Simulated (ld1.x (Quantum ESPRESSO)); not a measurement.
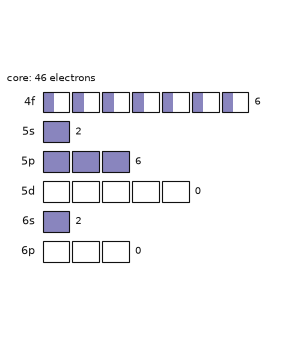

*The valence shells of the reference configuration: a box for each of the 2l + 1 orbitals, shaded by the share of the shell that is filled, with the electron count at the right. The shells are those of the unaltered input.*

# Run report: Sm, pseudopotential generation

- system: samarium (Sm, Z = 62), core [Kr] 4d10, reference valence 4f6 5s2 5p6 5d0 6s2 6p0, valence charge 16. (This line and the method describe the unaltered input from which the odd one was made.)
- method: PAW potential, PBE, scalar-relativistic, made with ld1.x (Quantum ESPRESSO) 7.5

**The input**
```
 &input
   title='Sm', zed=62., rel=1, dft='PBE', iswitch=3,
   config='[Xe] 4f6 5d0 6s2 6p0',
   nld=4, rlderiv=3.50, eminld=-5.0, emaxld=5.0, deld=0.02
 /
 &inputp
   pseudotype=3, lpaw=.true., tm=.true., lloc=-2, rcloc=1.85,
   nlcc=.true., new_core_ps=.true.,
   which_augfun='BESSEL', rmatch_augfun=0.85,
   file_pseudopw='Sm.UPF', file_wfcaegen='ae.wfc', file_wfcncgen='nc.wfc', file_beta='beta', file_chi='chi', file_wfcusgen='us.wfc'
 /
8
5S  1  0   2.00   0.00  2.15  2.95  0.0
6S  2  0   2.00   0.00  2.15  2.95  0.0
5P  2  1   6.00   0.00  2.20  2.50  0.0
6P  3  1   0.00   0.00  2.20  2.50  0.0
5D  3  2   0.00   0.00  2.65  3.20  0.0
5D  3  2   0.00   4.05  2.65  3.20  0.0
4F  4  3   6.00   0.00  1.00  1.20  0.0
4F  4  3   0.00   1.60  1.00  1.20  0.0
 &test
   configts(1)='5s2 5p6 5d0 6s2 6p0'
 /
```

Hardware: 1 CPU thread, shared host.

Command:
```bash
ld1.x < Sm.in > Sm.out
```

**Log**
```
     Program LD1 v.7.5
     --------------------------- All-electron run ----------------------------

     Sm
     scalar relativistic calculation

     atomic number is 62.00
     dft =PBE   lsd =0 sic =0 latt =0  beta=0.20 tr2=1.0E-14
     Exchange-correlation= PBE
                           (   1   4   3   4   0   0   0)
     mesh =1259 r(mesh) =  99.27220 a.u. xmin = -7.00 dx = 0.01250
     1 Ry =  13.60569312 eV, c = 137.03599908

     n l     nl                  e(Ry)          e(Ha)          e(eV)
     1 0     1S 1( 2.00)     -3430.9348     -1715.4674    -46680.2466
     2 0     2S 1( 2.00)      -560.6449      -280.3224     -7627.9623
     2 1     2P 1( 6.00)      -500.0836      -250.0418     -6803.9843
     3 0     3S 1( 2.00)      -122.8350       -61.4175     -1671.2552
     3 1     3P 1( 6.00)      -103.9062       -51.9531     -1413.7157
     4 0     4S 1( 2.00)       -24.4078       -12.2039      -332.0844
     4 1     4P 1( 6.00)       -18.1886        -9.0943      -247.4685
     3 2     3D 1(10.00)       -78.2939       -39.1469     -1065.2424
     5 0     5S 1( 2.00)        -3.1802        -1.5901       -43.2685
     5 1     5P 1( 6.00)        -1.7074        -0.8537       -23.2302
     4 2     4D 1(10.00)        -9.4665        -4.7333      -128.7985
     4 3     4F 1( 6.00)        -0.1815        -0.0908        -2.4700
     5 2     5D 1( 0.00)        -0.1236        -0.0618        -1.6818
     6 0     6S 1( 2.00)        -0.2633        -0.1316        -3.5822
     6 1     6P 1( 0.00)        -0.0888        -0.0444        -1.2080

     final scf error:  7.8E-15 reached in  28 iterations

     Etot =  -20854.432852 Ry,  -10427.216426 Ha, -283739.013644 eV

     Ekin =   22293.799343 Ry,   11146.899671 Ha,  303322.592400 eV
     Encl =  -50769.955657 Ry,  -25384.977828 Ha, -690760.436536 eV
     Eh   =    8092.225354 Ry,    4046.112677 Ha,  110100.334842 eV
     Exc  =    -470.501892 Ry,    -235.250946 Ha,   -6401.504350 eV

     normalization and overlap integrals

     s(1S/1S) =  1.000000  <r> =   0.0227  <r2> =    0.0007  r(max) =   0.0144
     s(2S/2S) =  1.000000  <r> =   0.0970  <r2> =    0.0111  r(max) =   0.0819
     s(2P/2P) =  1.000000  <r> =   0.0855  <r2> =    0.0089  r(max) =   0.0662
     s(3S/3S) =  1.000000  <r> =   0.2549  <r2> =    0.0742  r(max) =   0.2341
     s(3P/3P) =  1.000000  <r> =   0.2533  <r2> =    0.0743  r(max) =   0.2283
     s(4S/4S) =  1.000000  <r> =   0.5791  <r2> =    0.3785  r(max) =   0.5408
     s(4P/4P) =  1.000000  <r> =   0.6132  <r2> =    0.4276  r(max) =   0.5615
     s(3D/3D) =  1.000000  <r> =   0.2310  <r2> =    0.0627  r(max) =   0.1869
     s(5S/5S) =  1.000000  <r> =   1.4099  <r2> =    2.2375  r(max) =   1.2654
     s(5P/5P) =  1.000000  <r> =   1.6611  <r2> =    3.1415  r(max) =   1.4339
     s(4D/4D) =  1.000000  <r> =   0.6707  <r2> =    0.5221  r(max) =   0.5903
     s(4F/4F) =  1.000000  <r> =   1.0194  <r2> =    1.4728  r(max) =   0.6129
     s(5D/5D) =  1.000000  <r> =   3.3473  <r2> =   14.1568  r(max) =   2.1660
     s(6S/6S) =  1.000000  <r> =   4.3206  <r2> =   21.2266  r(max) =   3.6615
     s(6P/6P) =  1.000000  <r> =   6.0658  <r2> =   42.3694  r(max) =   4.9425

     ------------------------ End of All-electron run ------------------------

     --------------------- Generating PAW atomic setup --------------------

      Generating local potential from pseudized AE potential:
      Matching radius rcloc =   1.8500
      Enforcing V''(0)=0 (lloc=-2)

      Local pseudo, rcloc= 1.864 Estimated cut-off energy=     9.11 Ry

      Computing core charge for nlcc:

       r > 0.90 : true rho core
      Core charge pseudized with two Bessel functions
      Integrated core pseudo-charge :  25.12
      Wfc-us  5S rcutus= 2.924  Estimated cut-off energy=     6.86 Ry
      Wfc-us  6S rcutus= 2.924  Estimated cut-off energy=    13.95 Ry
      Wfc-us  5P rcutus= 2.516  Estimated cut-off energy=    13.37 Ry
      Wfc-us  6P rcutus= 2.516  Estimated cut-off energy=    24.34 Ry
      Wfc-us  5D rcutus= 3.231  Estimated cut-off energy=    10.89 Ry
      Wfc-us  5D rcutus= 3.231  Estimated cut-off energy=    13.91 Ry
      Wfc-us  4F rcutus= 1.189  Estimated cut-off energy=   111.13 Ry
      Wfc-us  4F rcutus= 1.189  Estimated cut-off energy=   133.45 Ry

     Required augmentation: BESSEL   radius:    0.850000
     Suggested rho cutoff for augmentation: 209.58 Ry

     Estimated PAW energy = -603.836899 Ryd

     The PAW screened D coefficients
    -0.13393     2.22142     0.00000     0.00000     0.00000     0.00000
     0.00000     0.00000
     2.22142     2.03546     0.00000     0.00000     0.00000     0.00000
     0.00000     0.00000
     0.00000     0.00000     0.14590     0.29519     0.00000     0.00000
     0.00000     0.00000
     0.00000     0.00000     0.29519     0.07116     0.00000     0.00000
     0.00000     0.00000
     0.00000     0.00000     0.00000     0.00000    -0.01752     0.05554
     0.00000     0.00000
     0.00000     0.00000     0.00000     0.00000     0.05554     0.55301
     0.00000     0.00000
     0.00000     0.00000     0.00000     0.00000     0.00000     0.00000
    -6.20188    -3.32960
     0.00000     0.00000     0.00000     0.00000     0.00000     0.00000
    -3.32960    -1.84698

     The PAW descreened D coefficients (US)
     3.31276    -2.01179     0.00000     0.00000     0.00000     0.00000
     0.00000     0.00000
    -2.01179    -2.95140     0.00000     0.00000     0.00000     0.00000
     0.00000     0.00000
     0.00000     0.00000     0.76881    -0.72260     0.00000     0.00000
     0.00000     0.00000
     0.00000     0.00000    -0.72260    -0.56095     0.00000     0.00000
     0.00000     0.00000
     0.00000     0.00000     0.00000     0.00000     1.43775     2.25164
     0.00000     0.00000
     0.00000     0.00000     0.00000     0.00000     2.25164     1.30083
     0.00000     0.00000
     0.00000     0.00000     0.00000     0.00000     0.00000     0.00000
    -3.04509    -1.25418
     0.00000     0.00000     0.00000     0.00000     0.00000     0.00000
    -1.25418    -0.45157

     ------------------- End of pseudopotential generation -------------------

     --------------------------- All-electron run ----------------------------

     Sm
     scalar relativistic calculation

     atomic number is 62.00
     dft = SLA  PW   PBX  PBC   lsd =0 sic =0 latt =0  beta=0.20 tr2=1.0E-14
     Exchange-correlation=  SLA  PW   PBX  PBC
                           (   1   4   3   4   0   0   0)
     mesh =1259 r(mesh) =  99.27220 a.u. xmin = -7.00 dx = 0.01250
     1 Ry =  13.60569312 eV, c = 137.03599908

     n l     nl                  e(Ry)          e(Ha)          e(eV)
     1 0     1S 1( 2.00)     -3430.9348     -1715.4674    -46680.2466
     2 0     2S 1( 2.00)      -560.6449      -280.3224     -7627.9623
     2 1     2P 1( 6.00)      -500.0836      -250.0418     -6803.9843
     3 0     3S 1( 2.00)      -122.8350       -61.4175     -1671.2552
     3 1     3P 1( 6.00)      -103.9062       -51.9531     -1413.7157
     4 0     4S 1( 2.00)       -24.4078       -12.2039      -332.0844
     4 1     4P 1( 6.00)       -18.1886        -9.0943      -247.4685
     3 2     3D 1(10.00)       -78.2939       -39.1469     -1065.2424
     5 0     5S 1( 2.00)        -3.1802        -1.5901       -43.2685
     5 1     5P 1( 6.00)        -1.7074        -0.8537       -23.2302
     4 2     4D 1(10.00)        -9.4665        -4.7333      -128.7985
     4 3     4F 1( 6.00)        -0.1815        -0.0908        -2.4700
     5 2     5D 1( 0.00)        -0.1236        -0.0618        -1.6818
     6 0     6S 1( 2.00)        -0.2633        -0.1316        -3.5822
     6 1     6P 1( 0.00)        -0.0888        -0.0444        -1.2080

     final scf error:  7.8E-15 reached in  28 iterations

     Etot =  -20854.432852 Ry,  -10427.216426 Ha, -283739.013644 eV

     Ekin =   22293.799343 Ry,   11146.899671 Ha,  303322.592400 eV
     Encl =  -50769.955657 Ry,  -25384.977828 Ha, -690760.436536 eV
     Eh   =    8092.225354 Ry,    4046.112677 Ha,  110100.334842 eV
     Exc  =    -470.501892 Ry,    -235.250946 Ha,   -6401.504350 eV

     normalization and overlap integrals

     s(1S/1S) =  1.000000  <r> =   0.0227  <r2> =    0.0007  r(max) =   0.0144
     s(2S/2S) =  1.000000  <r> =   0.0970  <r2> =    0.0111  r(max) =   0.0819
     s(2P/2P) =  1.000000  <r> =   0.0855  <r2> =    0.0089  r(max) =   0.0662
     s(3S/3S) =  1.000000  <r> =   0.2549  <r2> =    0.0742  r(max) =   0.2341
     s(3P/3P) =  1.000000  <r> =   0.2533  <r2> =    0.0743  r(max) =   0.2283
     s(4S/4S) =  1.000000  <r> =   0.5791  <r2> =    0.3785  r(max) =   0.5408
     s(4P/4P) =  1.000000  <r> =   0.6132  <r2> =    0.4276  r(max) =   0.5615
     s(3D/3D) =  1.000000  <r> =   0.2310  <r2> =    0.0627  r(max) =   0.1869
     s(5S/5S) =  1.000000  <r> =   1.4099  <r2> =    2.2375  r(max) =   1.2654
     s(5P/5P) =  1.000000  <r> =   1.6611  <r2> =    3.1415  r(max) =   1.4339
     s(4D/4D) =  1.000000  <r> =   0.6707  <r2> =    0.5221  r(max) =   0.5903
     s(4F/4F) =  1.000000  <r> =   1.0194  <r2> =    1.4728  r(max) =   0.6129
     s(5D/5D) =  1.000000  <r> =   3.3473  <r2> =   14.1568  r(max) =   2.1660
     s(6S/6S) =  1.000000  <r> =   4.3206  <r2> =   21.2266  r(max) =   3.6615
     s(6P/6P) =  1.000000  <r> =   6.0658  <r2> =   42.3694  r(max) =   4.9425

     ------------------------ End of All-electron run ------------------------

     Computing logarithmic derivative in   3.50481

 %%%%%%%%%%%%%%%%%%%%%%%%%%%%%%%%%%%%%%%%%%%%%%%%%%%%%%%%%%%%%%%%%%%%%%%%%%%%%%
     Error in routine new_paw_hamiltonian (1):
     negative rho
 %%%%%%%%%%%%%%%%%%%%%%%%%%%%%%%%%%%%%%%%%%%%%%%%%%%%%%%%%%%%%%%%%%%%%%%%%%%%%%

     stopping ...
```

**What the run reported**

- outcome: ended with an error
- wall time: 0.95 s

**Diagnosis**

One thing in this input was made wrong on purpose: 4f left out of the test configuration. The generator stopped with the message “new_paw_hamiltonian: negative rho”. In words: the spherical valence density built from the smooth waves and the augmentation charge turned negative at some radius.
